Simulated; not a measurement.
# Transmission past a defect: Cr wire of staggered 3-rings, divacancy of Cr and Cr

Wanted: the relaxed defect and the transmission past it, beside the channels of the perfect wire.

Main program and level: unnamed code; DFT PBE, plane waves, PAW; relaxation of a wire's period, in the first sound run; inputs show where later runs differ.

### Step 1. The structure

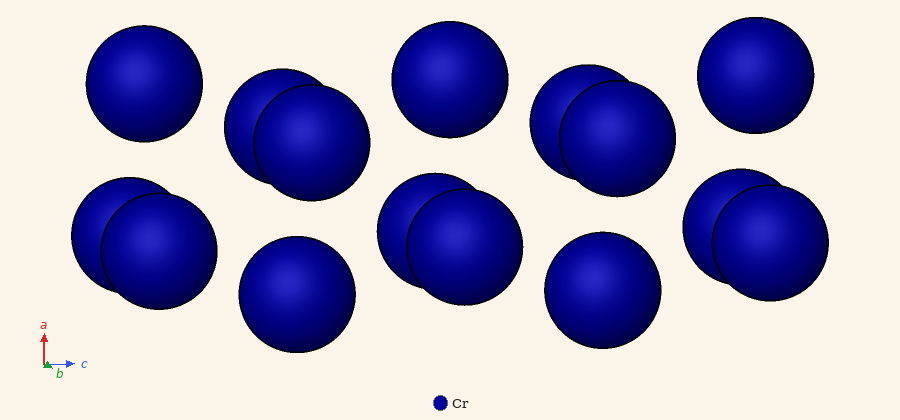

The starting structure, seen from the side, with the c axis across the page (chromium blue). 1×1×2 cells are drawn. Some periodic images of atoms are drawn too.

The cell holds 6 atoms: 6 Cr. Its edges and angles: a = 9.593 Å, b = 9.219 Å, c = 4.048 Å, α = 90.0°, β = 90.0°, γ = 90.0°. Vacuum lies along a and b. The structure's axis is c.

Structure file:

```cif
data_structure
_symmetry_space_group_name_H-M 'P 1'
_symmetry_Int_Tables_number 1
_cell_length_a 9.5930
_cell_length_b 9.2190
_cell_length_c 4.0478
_cell_angle_alpha 90.000
_cell_angle_beta 90.000
_cell_angle_gamma 90.000
_cell_volume 357.98
loop_
_atom_site_label
_atom_site_type_symbol
_atom_site_fract_x
_atom_site_fract_y
_atom_site_fract_z
_atom_site_occupancy
Cr1 Cr 0.42721 0.63118 0.00000 1
Cr2 Cr 0.42721 0.36880 0.00000 1
Cr3 Cr 0.64557 0.49999 0.00000 1
Cr4 Cr 0.35443 0.49999 0.50000 1
Cr5 Cr 0.57279 0.63118 0.50000 1
Cr6 Cr 0.57279 0.36880 0.50000 1
```

### Step 2. Relaxing the period

Band widths follow the bond lengths, so the wire is relaxed first. The atoms and the third cell vector are free; the box across stays fixed as vacuum. Moments are seeded so that a magnetic state can form if it lies lower. A Fermi-Dirac smearing is set since the result may be a metal. The pressure printed is a third of the stress's trace over the whole box, vacuum included; only the stress along the axis is relaxed.

Contents of input.yaml:

```yaml
crystal:
  lattice:
    - [9.593, 0.0, 0.0]
    - [0.0, 9.219, 0.0]
    - [0.0, 0.0, 4.0478027373]
  atoms:
    - { symbol: Cr, position: [0.427212551, 0.631175719, 0.0], spin: 4.0 }
    - { symbol: Cr, position: [0.427212551, 0.368803558, 0.0], spin: 4.0 }
    - { symbol: Cr, position: [0.645574898, 0.499989638, 0.0], spin: 4.0 }
    - { symbol: Cr, position: [0.354425102, 0.499989638, 0.5], spin: 4.0 }
    - { symbol: Cr, position: [0.572787449, 0.631175719, 0.5], spin: 4.0 }
    - { symbol: Cr, position: [0.572787449, 0.368803558, 0.5], spin: 4.0 }
magnetization:
  spin_polarized: true
kpoints:
  mp_grid: { grid: [1, 1, 20] }
scf:
  occupations: { method: fermi_dirac, width: 0.05 }
hamiltonian:
  xc: pbe
relax:
  cell: { fix: [a, b, alpha, beta, gamma] }
  max_steps: 60
```

Command:

```sh
$ dft run input.yaml --threads 8 --pin off --max-ram 16384MiB --backend cpu --events-out ev --progress --plain --runs-dir out
```

Numbers of over 12 decimals in the logs are rounded to 6 here.

Output:

```text
Engine: dft, aarch64-unknown-linux-gnu
Pseudopotentials: kind: paw
Pseudopotential: Cr, paw, valence charge 14, recommended cutoff 420 eV (normal), Cr.paw
Functional definition: PBE
  parameter kappa = 0.804
  parameter beta = 0.066725
  exchange = pbe_x(kappa = kappa, mu = beta*pi^2/3)
  correlation = pbe_c(beta = beta)
Crystal: 6 atoms, lattice volume = 357.979 Å³
Basis set: ecut = 420 eV, 6967 PW (Γ), exchange–correlation on 144×128×60 points (8 copies of the dense FFT grid, shifted against one another)
Bands: 65, of which v1, the nominal top of the filled ones, is band 42 counted from 1 (41 counted from 0)
Symmetry: 8 space group operations
Space group: Pmma (ITA 51), of the structure as read, at distance tolerance 7.1e-5 Å
Magnetic group: BNS 51.289 (UNI 387), of the structure as read, at distance tolerance 7.1e-5 Å
k-points: 11 of 20
Non-local potential: Cr, projectors of the file, l = 0: 3, l = 1: 2, l = 2: 3, l = 3: 1
PAW form: soft (Blöchl's): semilocal exchange-correlation on the pseudo side does not see the compensation charge
PAW one-centre angular grid: Cr, 590 points (default); XC on 64 Gauss nodes
Initial density: superposition of atomic densities (neutral atoms: chi_scale 0, normalization atom)
Starting moments: Σ|m| = 24 μB on 6 of 6 sites
Initial wavefunctions: pseudopotential atomic-orbital guess
Functional: x = pbe(κ = 0.804, μ = 0.219515), c = pbe(β = 0.066725)
SCF iter   1: F=—  HF=-20252.786513 eV  |F-HF|=—  |Δ(HF+E_count)|=         —  Δρ=4.73e-2 (↑4.73e-2 ↓2.82e-2)  dr2=1.89e1  dr2_m=2.90e0  M=18.639 μB ∫|m|=18.644 μB  β_m=0.30  ethr=3.10e-3  ⟨swp⟩=9.5  Hψ=6610  notcnv=0  defer=2
Mixer restart at iter 1: flushing history
preconditioner: auto → LDOS  [metal: Δε(μ)=0.016 eV  Ē_g=5.349 eV  σ=0.050 eV  W_gap=0.08  n_scr=66 (ndim 8)  ℏωp=11.8 eV  f_vac=0.591  D(μ)=10.73/eV (n_scr^D=78)]
spin=Collinear: LDOS preconditioning applied to the charge; magnetization (m = ρ↑ − ρ↓) channel mixes plain (no charge-response kernel on spin).
SCF iter   2: F=—  HF=-20248.457031 eV  |F-HF|=—  |Δ(HF+E_count)|=    4.33e0  Δρ=2.24e-2 (↑2.24e-2 ↓1.95e-2)  dr2=3.08e0  dr2_m=1.08e0  M=18.987 μB ∫|m|=18.998 μB  β_m=0.40  ethr=3.10e-3  ⟨swp⟩=3.5  Hψ=3284  notcnv=0  defer=110
SCF iter   3: F=—  HF=-20248.672277 eV  |F-HF|=—  |Δ(HF+E_count)|=   2.15e-1  Δρ=1.43e-2 (↑1.43e-2 ↓1.32e-2)  dr2=3.03e-1  dr2_m=5.49e-1  M=18.275 μB ∫|m|=18.297 μB  β_m=0.70  ethr=3.10e-3  ⟨swp⟩=2.2  Hψ=2440  notcnv=0  defer=101
SCF iter   4: F=—  HF=-20249.800805 eV  |F-HF|=—  |Δ(HF+E_count)|=    1.13e0  Δρ=1.29e-2 (↑1.29e-2 ↓1.07e-2)  dr2=1.04e-1  dr2_m=4.29e-1  M=15.986 μB ∫|m|=16.027 μB  β_m=0.82  ethr=3.60e-4  ⟨swp⟩=3.6  Hψ=2903  notcnv=0  defer=94
SCF iter   5: F=—  HF=-20258.512731 eV  |F-HF|=—  |Δ(HF+E_count)|=         —  Δρ=8.71e-2 (↑8.71e-2 ↓7.09e-2)  dr2=1.26e0  dr2_m=2.03e1  M=1.893 μB ∫|m|=2.551 μB  β_m=1.00  ethr=1.24e-4  ⟨swp⟩=3.3  Hψ=3142  notcnv=0  defer=94  κ⁻¹=1.5e-3(r=3)
SCF iter   6: F=—  HF=-20254.620141 eV  |F-HF|=—  |Δ(HF+E_count)|=    3.89e0  Δρ=2.22e-2 (↑1.26e-2 ↓2.22e-2)  dr2=2.04e0  dr2_m=4.52e-1  M=0.440 μB ∫|m|=1.015 μB  β_m=0.85  ethr=5.95e-5  ⟨swp⟩=3.5  Hψ=3945  notcnv=0  defer=109
SCF iter   7: F=—  HF=-20254.377940 eV  |F-HF|=—  |Δ(HF+E_count)|=   2.42e-1  Δρ=2.64e-2 (↑2.50e-2 ↓2.64e-2)  dr2=2.54e-1  dr2_m=2.11e0  M=0.664 μB ∫|m|=0.688 μB  β_m=0.68  ethr=5.95e-5  ⟨swp⟩=3.6  Hψ=3809  notcnv=0  defer=125
SCF iter   8: F=—  HF=-20254.119291 eV  |F-HF|=—  |Δ(HF+E_count)|=   2.59e-1  Δρ=3.28e-3 (↑3.28e-3 ↓2.82e-3)  dr2=2.23e-2  dr2_m=2.13e-2  M=0.276 μB ∫|m|=0.504 μB  β_m=0.84  ethr=5.95e-5  ⟨swp⟩=2.9  Hψ=3456  notcnv=0  defer=119
SCF iter   9: F=—  HF=-20254.151348 eV  |F-HF|=—  |Δ(HF+E_count)|=   3.21e-2  Δρ=1.50e-3 (↑1.25e-3 ↓1.50e-3)  dr2=8.05e-3  dr2_m=4.02e-3  M=0.113 μB ∫|m|=0.396 μB  β_m=0.86  ethr=2.66e-5  ⟨swp⟩=2.1  Hψ=2677  notcnv=0  defer=119
SCF iter  10: F=—  HF=-20254.153515 eV  |F-HF|=—  |Δ(HF+E_count)|=   2.17e-3  Δρ=1.43e-3 (↑1.43e-3 ↓1.26e-3)  dr2=6.16e-4  dr2_m=5.81e-3  M=0.056 μB ∫|m|=0.515 μB  β_m=0.93  ethr=9.58e-6  ⟨swp⟩=2.5  Hψ=2843  notcnv=0  defer=119
SCF iter  11: F=—  HF=-20254.156081 eV  |F-HF|=—  |Δ(HF+E_count)|=   2.57e-3  Δρ=2.08e-3 (↑1.82e-3 ↓2.08e-3)  dr2=5.04e-4  dr2_m=1.24e-2  M=0.034 μB ∫|m|=0.761 μB  β_m=0.93  ethr=7.33e-7  ⟨swp⟩=2.5  Hψ=2377  notcnv=0  defer=119
SCF iter  12: F=-20254.160644 eV  HF=-20254.179699 eV  |F-HF|=1.91e-2  |Δ(HF+E_count)|=   2.36e-2  Δρ=5.32e-3 (↑5.32e-3 ↓4.28e-3)  dr2=1.03e-2  dr2_m=7.49e-2  M=-0.057 μB ∫|m|=2.120 μB  β_m=0.51  ethr=6.00e-7  ⟨swp⟩=3.3  Hψ=3185  notcnv=0  defer=119
SCF iter  13: F=-20254.194856 eV  HF=-20254.219948 eV  |F-HF|=2.51e-2  |Δ(HF+E_count)|=   4.02e-2  Δρ=7.49e-3 (↑7.49e-3 ↓6.71e-3)  dr2=4.90e-3  dr2_m=1.65e-1  M=-0.124 μB ∫|m|=3.825 μB  β_m=0.62  ethr=6.00e-7  ⟨swp⟩=3.3  Hψ=3226  notcnv=0  defer=140
SCF iter  14: F=-20254.245273 eV  HF=-20254.258937 eV  |F-HF|=1.37e-2  |Δ(HF+E_count)|=   3.90e-2  Δρ=5.34e-3 (↑5.34e-3 ↓4.70e-3)  dr2=7.65e-3  dr2_m=8.10e-2  M=-0.306 μB ∫|m|=6.317 μB  β_m=0.98  ethr=6.00e-7  ⟨swp⟩=4.0  Hψ=3713  notcnv=0  defer=144
SCF iter  15: F=-20254.163269 eV  HF=-20254.173439 eV  |F-HF|=1.02e-2  |Δ(HF+E_count)|=   8.55e-2  Δρ=4.50e-3 (↑4.38e-3 ↓4.50e-3)  dr2=2.73e-4  dr2_m=6.46e-2  M=-0.003 μB ∫|m|=1.772 μB  β_m=0.98  ethr=6.00e-7  ⟨swp⟩=4.4  Hψ=3948  notcnv=0  defer=141  recentre
SCF iter  16: F=-20254.211349 eV  HF=-20254.241755 eV  |F-HF|=3.04e-2  |Δ(HF+E_count)|=   6.83e-2  Δρ=7.82e-3 (↑7.63e-3 ↓7.82e-3)  dr2=4.16e-4  dr2_m=1.96e-1  M=-0.110 μB ∫|m|=4.414 μB  β_m=0.98  ethr=3.25e-7  ⟨swp⟩=4.0  Hψ=3694  notcnv=0  defer=149  recentre
SCF iter  17: F=-20254.235374 eV  HF=-20254.333750 eV  |F-HF|=9.84e-2  |Δ(HF+E_count)|=   9.20e-2  Δρ=1.29e-2 (↑1.24e-2 ↓1.29e-2)  dr2=9.16e-3  dr2_m=5.26e-1  M=-0.545 μB ∫|m|=9.239 μB  β_m=0.23  ethr=3.25e-7  ⟨swp⟩=5.0  Hψ=4803  notcnv=0  defer=149
SCF iter  18: F=-20254.258893 eV  HF=-20254.276124 eV  |F-HF|=1.72e-2  |Δ(HF+E_count)|=   5.76e-2  Δρ=5.39e-3 (↑5.17e-3 ↓5.39e-3)  dr2=2.19e-3  dr2_m=9.11e-2  M=-0.513 μB ∫|m|=8.576 μB  β_m=0.54  ethr=3.25e-7  ⟨swp⟩=4.0  Hψ=3749  notcnv=0  defer=155
SCF iter  19: F=-20254.265564 eV  HF=-20254.265810 eV  |F-HF|=2.46e-4  |Δ(HF+E_count)|=   1.03e-2  Δρ=6.98e-4 (↑6.98e-4 ↓6.18e-4)  dr2=4.42e-4  dr2_m=1.36e-3  M=-0.453 μB ∫|m|=7.742 μB  β_m=0.43  ethr=3.25e-7  ⟨swp⟩=4.0  Hψ=3517  notcnv=0  defer=155
[...]
relax step   7: F+E_penalty+E_count = -20255.00471194 eV  Δ(F+E_penalty+E_count) = -2.420e-4 eV  max|allowed force component| = 6.378e-4 eV/Å  Δτ_max = 0.0027 Å  P = +0.042 GPa  Ω = 329.275 Å³  energy of the carried Pulay correction = +2.512e-3 eV  fix = [a, b, alpha, beta, gamma]  reactions: a +0.066, b +0.062 GPa  (9 SCF iters, dr2 threshold 4.16e-8 eV, accepted)
Basis set: ecut = 420 eV, 6451 PW (Γ), exchange–correlation on 144×128×50 points (8 copies of the dense FFT grid, shifted against one another)
Initial wavefunctions: pseudopotential atomic-orbital guess (no wavefunctions were taken with the density)
iter 1 solved again at ethr=5.64e-6 eV; its pass at ethr=3.10e-3 eV (dr2=4.73e-3 eV) is discarded
SCF iter   1: F=—  HF=-20255.001716 eV  |F-HF|=—  |Δ(HF+E_count)|=         —  Δρ=5.88e-5 (↑5.88e-5 ↓5.88e-5)  dr2=4.82e-5  dr2_m=5.74e-11  M=-0.000 μB ∫|m|=0.000 μB  β_m=0.65  ethr=5.64e-6  ⟨swp⟩=3.2  Hψ=9554  notcnv=0
eigensolver tolerance schedule: the retry pair's looser diagonalisation over-reported the residual by 97.14 of it (diagonalisation noise at 0.21 of the residual, at the tolerance the schedule requests for it); recorded, not acted on — ethr = c·dr2/N_el stays at c = 1.0e-1
preconditioner: auto → LDOS  [metal: Δε(μ)=0.084 eV  Ē_g=4.247 eV  σ=0.050 eV  W_gap=0.37  n_scr=16 (ndim 8)  ℏωp=12.3 eV  f_vac=0.622  D(μ)=6.10/eV (n_scr^D=30)]
spin=Collinear: LDOS preconditioning applied to the charge; magnetization (m = ρ↑ − ρ↓) channel mixes plain (no charge-response kernel on spin).
SCF iter   2: F=—  HF=-20255.001727 eV  |F-HF|=—  |Δ(HF+E_count)|=   1.04e-5  Δρ=2.73e-5 (↑2.73e-5 ↓2.72e-5)  dr2=1.25e-5  dr2_m=2.56e-11  M=-0.000 μB ∫|m|=0.000 μB  β_m=0.60  ethr=5.74e-8  ⟨swp⟩=2.0  Hψ=1814  notcnv=0
SCF iter   3: F=—  HF=-20255.001730 eV  |F-HF|=—  |Δ(HF+E_count)|=   3.04e-6  Δρ=7.24e-6 (↑7.23e-6 ↓7.24e-6)  dr2=8.36e-7  dr2_m=2.38e-11  M=-0.000 μB ∫|m|=0.000 μB  β_m=0.63  ethr=1.49e-8  ⟨swp⟩=1.3  Hψ=1438  notcnv=0
SCF iter   4: F=—  HF=-20255.001730 eV  |F-HF|=—  |Δ(HF+E_count)|=   5.14e-7  Δρ=4.04e-6 (↑4.04e-6 ↓4.03e-6)  dr2=2.63e-7  dr2_m=1.66e-11  M=-0.000 μB ∫|m|=0.000 μB  β_m=0.62  ethr=9.95e-10  ⟨swp⟩=2.8  Hψ=2584  notcnv=0
SCF iter   5: F=—  HF=-20255.001730 eV  |F-HF|=—  |Δ(HF+E_count)|=   8.65e-8  Δρ=6.23e-7 (↑6.13e-7 ↓6.23e-7)  dr2=1.78e-8  dr2_m=1.00e-11  M=-0.000 μB ∫|m|=0.000 μB  β_m=0.69  ethr=3.13e-10  ⟨swp⟩=2.0  Hψ=1830  notcnv=0
SCF iter   6: F=—  HF=-20255.001730 eV  |F-HF|=—  |Δ(HF+E_count)|=   1.42e-9  Δρ=4.45e-7 (↑4.45e-7 ↓4.27e-7)  dr2=7.86e-9  dr2_m=6.42e-12  M=-0.000 μB ∫|m|=0.000 μB  β_m=0.54  ethr=2.11e-11  ⟨swp⟩=2.5  Hψ=1942  notcnv=0
SCF iter   7: F=—  HF=-20255.001730 eV  |F-HF|=—  |Δ(HF+E_count)|=  2.36e-10  Δρ=2.17e-7 (↑2.17e-7 ↓2.08e-7)  dr2=1.43e-9  dr2_m=5.27e-12  M=-0.000 μB ∫|m|=0.000 μB  β_m=0.47  ethr=9.36e-12  ⟨swp⟩=2.0  Hψ=1734  notcnv=0
SCF iter   8: F=—  HF=-20255.001730 eV  |F-HF|=—  |Δ(HF+E_count)|=   1.63e-9  Δρ=7.27e-8 (↑7.27e-8 ↓5.94e-8)  dr2=6.10e-11  dr2_m=4.24e-12  M=-0.000 μB ∫|m|=0.000 μB  β_m=0.69  ethr=1.70e-12  ⟨swp⟩=2.2  Hψ=1852  notcnv=0
SCF iter   9: F=—  HF=-20255.001730 eV  |F-HF|=—  |Δ(HF+E_count)|=  7.28e-11  Δρ=4.64e-8 (↑2.06e-8 ↓4.64e-8)  dr2=3.45e-12  dr2_m=2.77e-12  M=-0.000 μB ∫|m|=0.000 μB  β_m=0.79  ethr=1.00e-12  ⟨swp⟩=1.5  Hψ=1440  notcnv=0
SCF iter  10: F=-20255.001730 eV  HF=-20255.001730 eV  |F-HF|=7.28e-12  |Δ(HF+E_count)|=  3.64e-12  Δρ=2.14e-8 (↑2.14e-8 ↓1.18e-8)  dr2=3.51e-12  dr2_m=1.32e-13  M=-0.000 μB ∫|m|=0.000 μB  ethr=1.00e-12  ⟨swp⟩=3.0  Hψ=3585  notcnv=0
the starting moments were not kept: the SCF closed with an absolute magnetisation of 8.4e-6 μB, where they sum to 24 μB in size (6 sites). That is at most 0.1 of that sum. Measured as dr2_m measures the in/out step, that magnetisation stands 1.1e-11 eV from none, at or under the dr2_threshold of 6.0e-11 eV: it is no larger than a step whose dr2_m would equal this threshold.
SCF 8 converged in 10 iterations: F = -20255.001730 eV  dr2 = 3.51e-12
relax step   8: F+E_penalty+E_count = -20255.00173044 eV  Δ(F+E_penalty+E_count) = +2.982e-3 eV  max|allowed force component| = 1.751e-3 eV/Å  Δτ_max = 0.0000 Å  P = +0.050 GPa  Ω = 329.275 Å³  fix = [a, b, alpha, beta, gamma]  reactions: a +0.074, b +0.068 GPa  stress off target by 7.96e-3 GPa on what of the cell is left free  SCF on the basis re-selected at this cell (its energy is not comparable with the rows above)  (10 SCF iters)
basis re-selected at this cell: Δ(F+E_penalty+E_count) = +2.982e-3 eV, ΔP = +0.008 GPa vs the last step (what re-selecting the basis moved, of the pressure what is left beyond the Pulay correction that the steps carried, after the strain that the cell walked since its last selection, with what the two solves' SCF thresholds leave and, on support functions, any second-order correction that the steps lacked; it is no measure of the basis error at this ecutwfc). The dense FFT grid was sized anew with the basis: this SCF ran on 72×64×25 points, the steps before it on 72×64×30, so part of this shift can come from that change (see relax.cell in the input reference). [rest of the remark cut]
SCF converged after 10 iterations
Magnetization: -0.0000 μB (42.0000 up, 42.0000 down)
Absolute magnetization: 0.0000 μB (∫|ρ↑−ρ↓|, with the PAW one-centre terms)
Spin contamination: 0.0000 ħ² per cell (⟨S²⟩ above its minimum at these occupations)
Per-site moments (μB) at R_I (Å): [(8.912774634625813e-7, 0.951725), (8.91277463539978e-7, 0.951725), (-1.8131411197050268e-6, 0.951821), (-1.8131411197360581e-6, 0.951821), (8.912774634543539e-7, 0.951725), (8.912774635325476e-7, 0.951725)]
Free energy (F): -20255.001730 eV
Harris-Foulkes:  -20255.001730 eV  (|F-HF|=7.28e-12)
Internal energy: -20254.952368 eV  (E = F + TS)
E sigma→0 (E₀):  -20254.977049 eV
Entropy (-TS):   -0.049363 eV (-8.227 meV/atom)
Fermi energy:    1.018266 eV
--- Per-component energies (eV) ---
  E_band       = -2368.231077
  E_kinetic    = 2066.967250
  E_local      = -35844.057205  (includes V_loc(G=0)·N_el)
  E_nonlocal   = 495.518945
  E_hartree    = 16720.378775
  E_xc         = -830.292504
  E_vxc        = -1058.326390  (∫ρ·V_xc dr)
  E_paw        = -7187.952894  (= ΣΔE_a)
  E_vpaw       = -1469.093212  (= ΣTr[D̂ρ^β])
  E_aug_tail   = 0.002051  (compensation charges beyond the density's cutoff)
  E_ewald      = 4324.483214
  E_smearing   = -0.049363  (= −TS)
  E_closure    = -0.000000  (closes the sum)
  Σ components = -20255.001730   (vs F -20255.001730, Δ=0.00e0)
--- Forces (eV/Å), atoms counted from 1 ---
  atom   1  Cr    -0.00056268     0.00137239     0.00000000
  atom   2  Cr    -0.00056268    -0.00137239    -0.00000000
  atom   3  Cr     0.00175097     0.00000000     0.00000000
  atom   4  Cr    -0.00175097    -0.00000000    -0.00000000
  atom   5  Cr     0.00056268     0.00137239     0.00000000
  atom   6  Cr     0.00056268    -0.00137239    -0.00000000
  max |Σ_I F_I| component: 2.17e-19 eV/Å
--- Stress (GPa, compression-positive) ---
        0.074065      -0.000000      -0.000000
       -0.000000       0.067625       0.000000
       -0.000000       0.000000       0.007965
  P = ⅓ Tr σ = 0.0499 GPa (0.499 kbar)
--- Relaxed structure (7 steps of the walk, 6 accepted, 1 SCFs on fresh bases) ---
  F+E_penalty+E_count = -20255.00173044 eV   max|allowed force component| = 1.751e-3 eV/Å   (the final SCF, on the basis selected at the relaxed cell)
  cell:  # Å, volume = 329.2754 Å³
    - [9.593, 0.0, 0.0]
    - [0.0, 9.219, 0.0]
    - [0.0, 0.0, 3.723240]
  atoms:
    - { symbol: Cr, position: [0.428962, 0.627903, 0.0] }
    - { symbol: Cr, position: [0.428962, 0.372076, 0.0] }
    - { symbol: Cr, position: [0.642356, 0.499990, 0.0] }
    - { symbol: Cr, position: [0.357644, 0.499990, 0.5] }
    - { symbol: Cr, position: [0.571038, 0.627903, 0.5] }
    - { symbol: Cr, position: [0.571038, 0.372076, 0.5] }
```

Elapsed: 54 s, on 8 threads of Arm Neoverse V2, shared host; peak memory 1.4 GiB; 6.8 min of CPU time.

Relaxation path:

| step | energy less that of the first step (eV) | largest force component (eV/Å) | pressure (GPa) | volume (Å³) |
| --- | --- | --- | --- | --- |
| 1 | 0.0000 | 1.2455 | -3.10 | 357.98 |
| 2 | -0.4657 | 1.0150 | -2.37 | 348.61 |
| 3 | -0.4611 | 1.7339 | 3.06 | 331.09 |
| 4 | -0.6852 | 0.1952 | -0.70 | 340.06 |
| 5 | -0.7328 | 0.0365 | -0.16 | 332.66 |
| 6 | -0.7384 | 0.0258 | 0.02 | 328.61 |
| 7 | -0.7386 | 0.0006 | 0.04 | 329.28 |
| 8* | -0.7356 | 0.0018 | 0.05 | 329.28 |

Relaxation steps marked * repeat the geometry before them on a plane-wave basis chosen anew for their cell, so energy and pressure can jump there. Relaxation step 3 was tried and not accepted.

The run keeps the 8 symmetry operations that it works with, so distortions that break them were not tested.

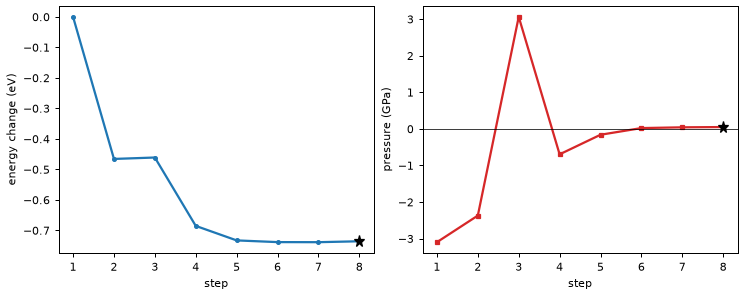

Energy and pressure along the relaxation. Stars mark steps on a basis chosen anew.

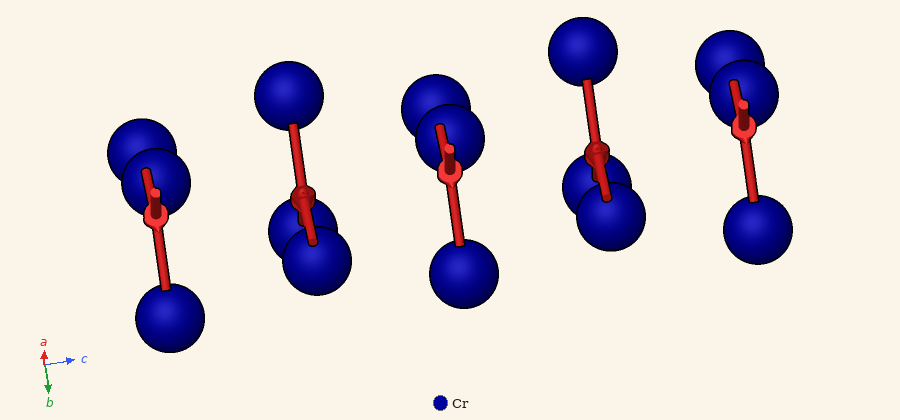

Displacements in the relaxation, exaggerated, measured against the changing cell; the longest in the cell stands for 0.03 Å. 1×1×2 cells are drawn. Some periodic images of atoms are drawn too.

| cell as run | before | after | change |
| --- | --- | --- | --- |
| c (Å) | 4.048 | 3.723 | -8.0 % |

The atoms that moved most (Å, along periodic axes as changes of fractional coordinates times the final cell, across vacuum about the mean position):

| atom | dx | dy | dz | length |
| --- | --- | --- | --- | --- |
| Cr5 | -0.017 | -0.030 | 0.000 | 0.035 |
| Cr1 | 0.017 | -0.030 | 0.000 | 0.035 |
| Cr6 | -0.017 | 0.030 | 0.000 | 0.035 |
| Cr2 | 0.017 | 0.030 | 0.000 | 0.035 |
| Cr4 | 0.031 | 0.000 | 0.000 | 0.031 |
| Cr3 | -0.031 | 0.000 | 0.000 | 0.031 |

The relaxed structure:

```cif
data_structure
_symmetry_space_group_name_H-M 'P 1'
_symmetry_Int_Tables_number 1
_cell_length_a 9.5930
_cell_length_b 9.2190
_cell_length_c 3.7232
_cell_angle_alpha 90.000
_cell_angle_beta 90.000
_cell_angle_gamma 90.000
_cell_volume 329.28
loop_
_atom_site_label
_atom_site_type_symbol
_atom_site_fract_x
_atom_site_fract_y
_atom_site_fract_z
_atom_site_occupancy
Cr1 Cr 0.42896 0.62790 0.00000 1
Cr2 Cr 0.42896 0.37208 0.00000 1
Cr3 Cr 0.64236 0.49999 0.00000 1
Cr4 Cr 0.35764 0.49999 0.50000 1
Cr5 Cr 0.57104 0.62790 0.50000 1
Cr6 Cr 0.57104 0.37208 0.50000 1
```

Numbers from this step:

| Item | Value |
| --- | --- |
| energy at zero smearing | -20254.9770 eV |
| cell length along the wire | 3.723 Å |

The cell's length comes to 3.723 Å with no moment.

(Continued in part 2 of 4.)

[Logs are printed without paths, hosts, clocks, repeated set-up lines and the standing remarks that a program may print on its own settings, such as how far it seeks lower states.]

[Hosts, paths, dates, database ids (printed as entryN), source tags and the programs' standing remarks are cut or masked in the printed files.]
